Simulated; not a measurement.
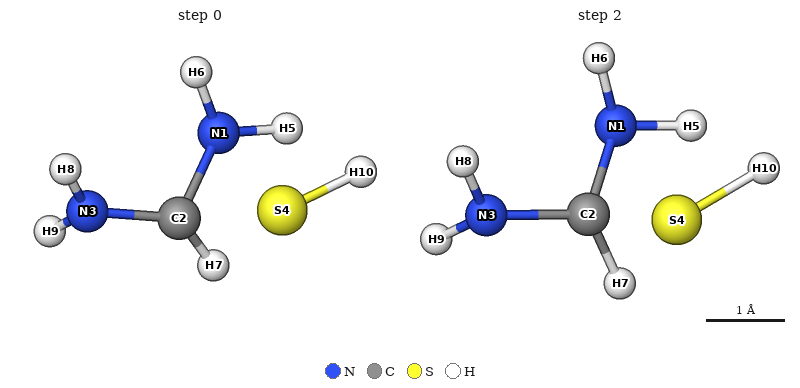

The structure of CH$_{6}$N$_{2}$S before (left) and after (right) a relaxation, at one scale.

Style: ball-and-stick. Shown from a free direction.

Method: RKS PBE-d3bjatm/cc-pVDZ.

Input file:
```yaml
crystal:
  periodic: [false, false, false]
  atoms:
    - {symbol: N, position_ang: [-0.967528, 0.514143, -0.316628]}
    - {symbol: C, position_ang: [0.024050, -0.488704, -0.046467]}
    - {symbol: N, position_ang: [0.130364, -0.866112, 1.139120]}
    - {symbol: S, position_ang: [1.770595, 0.589728, -0.636211]}
    - {symbol: H, position_ang: [-1.243272, 0.860974, -1.203650]}
    - {symbol: H, position_ang: [-0.817500, 1.172025, 0.394470]}
    - {symbol: H, position_ang: [-0.160232, -0.927669, -0.824487]}
    - {symbol: H, position_ang: [0.496865, -0.377390, 1.800350]}
    - {symbol: H, position_ang: [-0.504974, -1.464832, 1.245621]}
    - {symbol: H, position_ang: [1.344437, 1.371036, -1.482691]}
basis:
  gaussian: {orbitals: cc-pVDZ}
hamiltonian: {xc: {name: PBE}, dispersion: d3bjatm}
relax: {f_tol: 0.001, max_steps: 3}
output: {forces: true}
```

Launched with:
```bash
dft run in.yaml --threads 2 --pin off --events-out ev --progress --plain --max-ram 4352MiB
```

Question: Summarise the run.

Answer: The relaxation stopped without meeting its thresholds, so the last structure isn't shown to be converged. The input was poor on purpose: steps. After 2 geometry steps the energy has fallen by 385.8 kJ/mol. The largest force component goes from 12 to 2.3 eV/Å. H7 moves most after the best rigid fit: 0.25 Å. By element the largest moves are H 0.25 Å, S 0.14 Å, C 0.13 Å, N 0.12 Å. Among the contacts that change: C2–H7 0.912 → 1.117 Å, S4–H10 1.228 → 1.388 Å, N3–H9 0.879 → 1.034 Å, C2–N3 1.249 → 1.395 Å. Bond angles that change, for instance: N1–C2–H7 92.1° → 105.7°, N3–C2–H7 133.0° → 119.8°, C2–N1–H5 127.2° → 115.1°. Cost: 4.6 s on 2 threads of Arm Neoverse V1, on a shared host.
